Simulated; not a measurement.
## Single-point calculation of GaAs

- system: GaAs (Cmcm, 4 atoms in the cell)
- method: DFT PBE, scalar-relativistic, plane waves, PAW, no spin polarisation

The structure was made by swapping elements on the sites of another compound; it need not be a known phase. It belongs to a series of runs on one base structure; here: CrB type (Cmcm, No. 63). Figures and captions count atoms from 1; the log counts them from 0 in places.

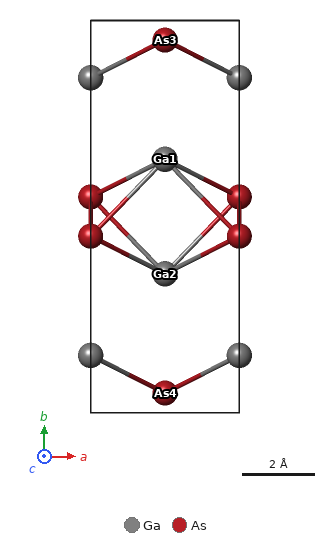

*The structure as given in the input (ball-and-stick view of the cell 2 times as large as that of the calculation, set on its symmetry axes, along the c axis; atoms are numbered from 1 in the order of the input).*

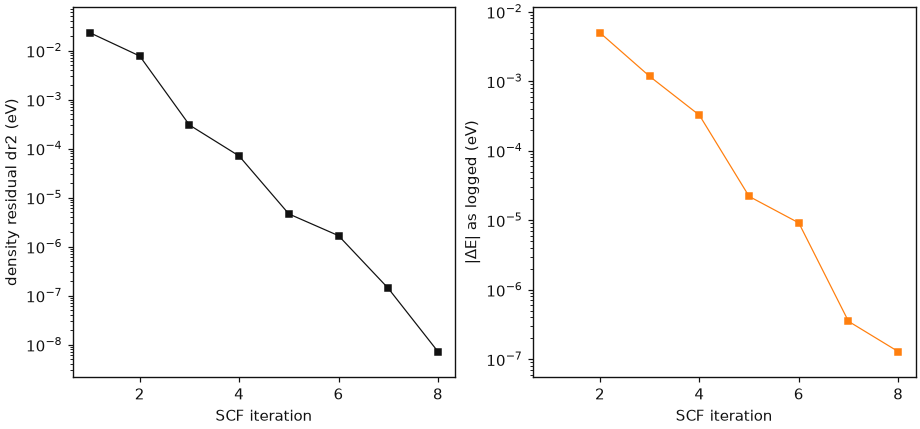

*Convergence of the self-consistent field: density residual dr2 and size of the energy change against the SCF iteration.*

The residual falls at every step.

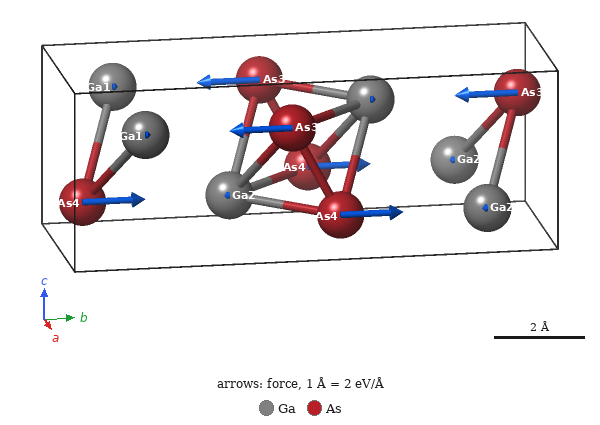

*Forces on the atoms as blue arrows (ball-and-stick view of the cell 2 times as large as that of the calculation, set on its symmetry axes, seen slightly off an axis; atoms are numbered from 1 in the order of the input).*

The largest act on As3, As4 (2.87 eV/Å). The geometry is not a stationary point of this energy.

The input that produced these results follows, with the program's output.

**The input**
```yaml
crystal:
  lattice:
    - [2.0797489763, -5.4874457787, 0.0]
    - [2.0797489763, 5.4874457787, 0.0]
    - [0.0, 0.0, 4.1313932367]
  atoms:
    - { symbol: Ga, position: [0.854, 0.146, 0.75] }
    - { symbol: Ga, position: [0.146, 0.854, 0.25] }
    - { symbol: As, position: [0.55, 0.45, 0.75] }
    - { symbol: As, position: [0.45, 0.55, 0.25] }
basis:
  ecutwfc: 420
kpoints:
  mp_grid: { grid: [6, 6, 4] }
hamiltonian:
  xc: pbe
scf:
  occupations: { method: gaussian, width: 0.1 }
  lower_state_search: "off"
output:
  forces: true
  stress: true
  eigenvalues: true
```

Launch command:
```bash
dft run input.yaml --threads 1 --pin off --max-ram 2560MiB --backend cpu --events-out ev --progress --plain --runs-dir out
```

**The program's output**
```
Engine: dft, x86_64-unknown-linux-gnu
Pseudopotentials: kind: paw
Pseudopotential: Ga, paw, valence charge 13, recommended cutoff 420 eV (normal), Ga.paw
Pseudopotential: As, paw, valence charge 15, recommended cutoff 420 eV (normal), As.paw
Functional definition: PBE
  parameter kappa = 0.804
  parameter beta = 0.06672455060314922
  exchange = pbe_x(kappa = kappa, mu = beta*pi^2/3)
  correlation = pbe_c(beta = beta)
Crystal: 4 atoms, lattice volume = 94.299 Å³
Basis set: ecut = 420 eV, 1821 PW (Γ), exchange–correlation on 80×80×60 points (8 copies of the dense FFT grid, shifted against one another)
Bands: 34, of which v1, the nominal top of the filled ones, is band 28 counted from 1 (27 counted from 0)
Symmetry: 8 space group operations
Space group: Cmcm (ITA 63), of the structure as read, at distance tolerance 4.6e-5 Å
k-points: 39 of 144
Non-local potential: Ga, projectors of the file, l = 0: 2, l = 1: 2, l = 2: 3, l = 3: 1
Non-local potential: As, projectors of the file, l = 0: 2, l = 1: 2, l = 2: 3, l = 3: 1
PAW form: soft (Blöchl's): semilocal exchange-correlation on the pseudo side does not see the compensation charge
PAW one-centre angular grid: Ga, 590 points (default); XC on 64 Gauss nodes
PAW one-centre angular grid: As, 590 points (default); XC on 64 Gauss nodes
Initial density: superposition of atomic densities (neutral atoms: chi_scale 0, normalization atom), corrected by the library's trained network
Initial wavefunctions: pseudopotential atomic-orbital guess
Functional: x = pbe(κ = 0.804, μ = 0.2195149727645171), c = pbe(β = 0.06672455060314922)
SCF iter   1: F=—  HF=-17276.898055 eV  |F-HF|=—  |Δ(HF+E_count)|=         —  Δρ=3.42e-3  dr2=2.30e-2  ethr=1.77e-3  ⟨swp⟩=5.9  Hψ=5103  notcnv=0
preconditioner: auto → Kerker (q_TF=auto, 2.501 Å⁻¹)  [metal: Δε(μ)=0.082 eV  Ē_g=13.450 eV  σ=0.100 eV  W_gap=0.42  n_scr=26 (ndim 8)  ℏωp=22.9 eV  f_vac=0.008  D(μ)=1.87/eV (n_scr^D=8)]
SCF iter   2: F=—  HF=-17276.893096 eV  |F-HF|=—  |Δ(HF+E_count)|=   4.96e-3  Δρ=1.97e-3  dr2=7.72e-3  ethr=4.11e-5  ⟨swp⟩=1.0  Hψ=1640  notcnv=0
preconditioner: auto → Resta (q_TF=auto, 2.501 Å⁻¹)  ε∞=3.9  [insulator: Δε(μ)=0.100 eV  Ē_g=13.444 eV  σ=0.100 eV  W_gap=0.50  n_scr=26 (ndim 8)  ℏωp=22.9 eV  f_vac=0.009  D(μ)=1.91/eV (n_scr^D=12)  ε∞_Penn≈3.9]
SCF iter   3: F=—  HF=-17276.891929 eV  |F-HF|=—  |Δ(HF+E_count)|=   1.17e-3  Δρ=7.04e-4  dr2=3.02e-4  ethr=1.38e-5  ⟨swp⟩=2.6  Hψ=2227  notcnv=0
SCF iter   4: F=—  HF=-17276.891605 eV  |F-HF|=—  |Δ(HF+E_count)|=   3.24e-4  Δρ=2.47e-4  dr2=7.05e-5  ethr=5.39e-7  ⟨swp⟩=2.0  Hψ=2358  notcnv=0
SCF iter   5: F=—  HF=-17276.891627 eV  |F-HF|=—  |Δ(HF+E_count)|=   2.20e-5  Δρ=7.55e-5  dr2=4.64e-6  ethr=1.26e-7  ⟨swp⟩=2.0  Hψ=2373  notcnv=0
SCF iter   6: F=—  HF=-17276.891617 eV  |F-HF|=—  |Δ(HF+E_count)|=   9.15e-6  Δρ=4.57e-5  dr2=1.67e-6  ethr=8.29e-9  ⟨swp⟩=2.0  Hψ=2373  notcnv=0
SCF iter   7: F=—  HF=-17276.891617 eV  |F-HF|=—  |Δ(HF+E_count)|=   3.51e-7  Δρ=1.21e-5  dr2=1.41e-7  ethr=2.98e-9  ⟨swp⟩=2.0  Hψ=1981  notcnv=0
SCF iter   8: F=-17276.891617 eV  HF=-17276.891617 eV  |F-HF|=3.07e-9  |Δ(HF+E_count)|=   1.29e-7  Δρ=2.92e-6  dr2=7.22e-9  ethr=1.79e-10  ⟨swp⟩=6.9  Hψ=5298  notcnv=0
SCF 1 converged in 8 iterations: F = -17276.891617 eV  dr2 = 7.22e-9
  greatest PAW one-centre occupation: 0.999 electrons in one spin orbital (limit 2), on the As atom at site 3 (counted from 0), in its partial waves of l = 2
SCF converged after 8 iterations
Free energy (F): -17276.891617 eV
Harris-Foulkes:  -17276.891617 eV  (|F-HF|=3.07e-9)
Internal energy: -17276.881801 eV  (E = F + TS)
E sigma→0 (E₀):  -17276.886709 eV
Entropy (-TS):   -0.009816 eV (-2.454 meV/atom)
Fermi energy:    8.568948 eV
--- Per-component energies (eV) ---
  E_band       = -642.122100
  E_kinetic    = 433.884752
  E_local      = -7861.965277  (includes V_loc(G=0)·N_el)
  E_nonlocal   = -500.567267
  E_hartree    = 3948.411901
  E_xc         = -297.758417
  E_vxc        = -274.747930  (∫ρ·V_xc dr)
  E_paw        = -7634.564821  (= ΣΔE_a)
  E_vpaw       = -335.545166  (= ΣTr[D̂ρ^β])
  E_aug_tail   = -0.000216  (compensation charges beyond the density's cutoff)
  E_ewald      = -5364.322456
  E_smearing   = -0.009816  (= −TS)
  E_closure    = -0.000000  (closes the sum)
  Σ components = -17276.891617   (vs F -17276.891617, Δ=0.00e0)
--- Forces (eV/Å), atoms counted from 1 ---
  atom   1  Ga     0.00000000     0.24542383     0.00000000
  atom   2  Ga     0.00000000    -0.24542383    -0.00000000
  atom   3  As     0.00000000    -2.86647185    -0.00000000
  atom   4  As     0.00000000     2.86647185     0.00000000
  max |Σ_I F_I| component: 4.44e-16 eV/Å
--- Stress (GPa, compression-positive) ---
        1.165370       0.000000       0.000000
        0.000000       5.882198       0.000000
        0.000000       0.000000       7.206342
  P = ⅓ Tr σ = 4.7513 GPa (47.513 kbar)
--- Band table (eV; the first three rows and the last of 39) ---
  k-point 0: bands = ["-27.8608", "-27.8514", "-27.8074", "-27.7710", "-27.7127", "-27.7036", "-27.6998", "-27.6830", "-27.6807", "-27.6705", "-6.5892", "-6.5822", "-6.5776", "-6.5765", "-6.5713", "-6.5713", "-6.5658", "-6.5525", "-6.5522", "-6.5304", "-5.9966", "0.3722", "2.4315", "2.9650", "3.4706", "4.7967", "6.8880", "8.1567", "8.8429", "10.1772", "10.5058", "11.1924", "11.7170", "13.9852"]
  k-point 1: bands = ["-27.8822", "-27.8799", "-27.7975", "-27.7374", "-27.7296", "-27.6965", "-27.6867", "-27.6817", "-27.6747", "-27.6731", "-6.5852", "-6.5830", "-6.5812", "-6.5793", "-6.5720", "-6.5599", "-6.5594", "-6.5557", "-6.5519", "-6.5370", "-5.4595", "-1.3508", "2.0611", "2.8992", "5.3429", "5.8027", "6.1249", "8.2525", "8.9038", "8.9048", "10.1794", "10.7406", "12.8679", "13.0722"]
  k-point 2: bands = ["-27.8990", "-27.8990", "-27.7710", "-27.7710", "-27.6927", "-27.6927", "-27.6807", "-27.6807", "-27.6752", "-27.6752", "-6.5876", "-6.5876", "-6.5812", "-6.5812", "-6.5657", "-6.5657", "-6.5513", "-6.5513", "-6.5441", "-6.5441", "-3.8644", "-3.8644", "3.2554", "3.2554", "4.7037", "4.7037", "6.9224", "6.9224", "10.0732", "10.0732", "10.9252", "10.9252", "11.2572", "11.2572"]
  k-point 38: bands = ["-27.8990", "-27.8990", "-27.7710", "-27.7710", "-27.6927", "-27.6927", "-27.6807", "-27.6807", "-27.6752", "-27.6752", "-6.5793", "-6.5793", "-6.5767", "-6.5767", "-6.5700", "-6.5700", "-6.5616", "-6.5616", "-6.5402", "-6.5402", "-3.7835", "-3.7835", "1.9555", "1.9555", "6.7529", "6.7529", "7.0117", "7.0117", "9.3763", "9.3763", "12.2645", "12.2645", "12.3951", "12.3951"]
```

**Results in brief**

- outcome: converged
- space group (tolerance 0.01 Å): Cmcm (63)
- electrons treated: 56
- free energy: −17276.8916 eV
- Fermi energy: 8.569 eV
- gap on the k-point mesh: none (metallic)
- pressure: 4.75 GPa
- largest force (length of the vector): 2.866 eV/Å
- hardware: 1 thread of Intel Xeon (Granite Rapids), 192 GiB of memory available, shared host
- wall time: 3.6 s
- peak memory: 0.46 GiB
